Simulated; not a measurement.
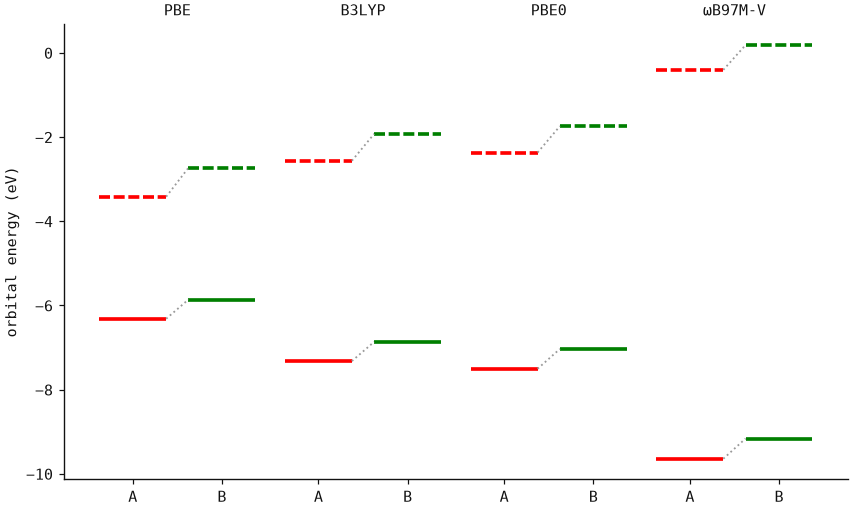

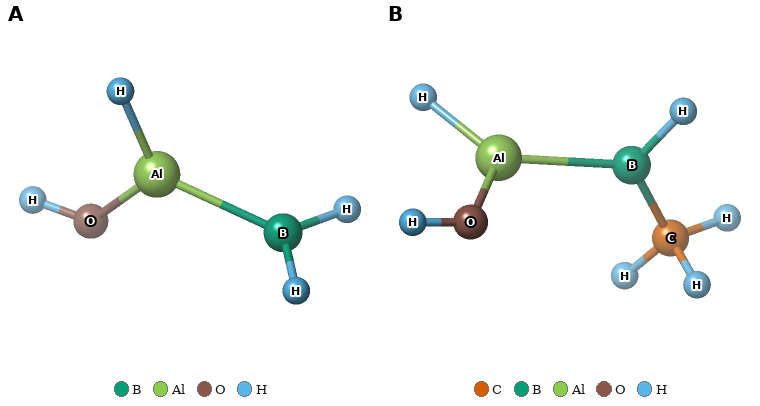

One change: A, AlBH₄O (SMILES [BH2][AlH][OH]), becomes B, CH₆AlBO (SMILES C[BH][AlH][OH]). H on B is replaced by CH₃. HOMO (solid) and LUMO (dashed) computed in def2-TZVPP at PBE0-D4/def2-TZVP geometries, both minima by their frequencies, gas phase. Empty levels above zero depend strongly on the basis.

Question: What does the change do to HOMO and LUMO?

Answer: PBE: the HOMO rises by 0.46 eV, the LUMO rises by 0.69 eV, and the separation goes from 2.90 to 3.13 eV. B3LYP: the HOMO rises by 0.46 eV, the LUMO rises by 0.64 eV, and the separation goes from 4.76 to 4.94 eV. PBE0: the HOMO rises by 0.47 eV, the LUMO rises by 0.63 eV, and the separation goes from 5.14 to 5.29 eV. ωB97M-V: the HOMO rises by 0.48 eV, the LUMO rises by 0.59 eV, and the separation goes from 9.24 to 9.35 eV.

Question: Do the functionals agree on the effect?

Answer: They agree on the direction for both levels; the HOMO shift lies between 0.46 and 0.48 eV and the LUMO shift between 0.59 and 0.69 eV, while the separations themselves differ by up to 6.3 eV between functionals.

Note: one conformer of each flexible molecule.
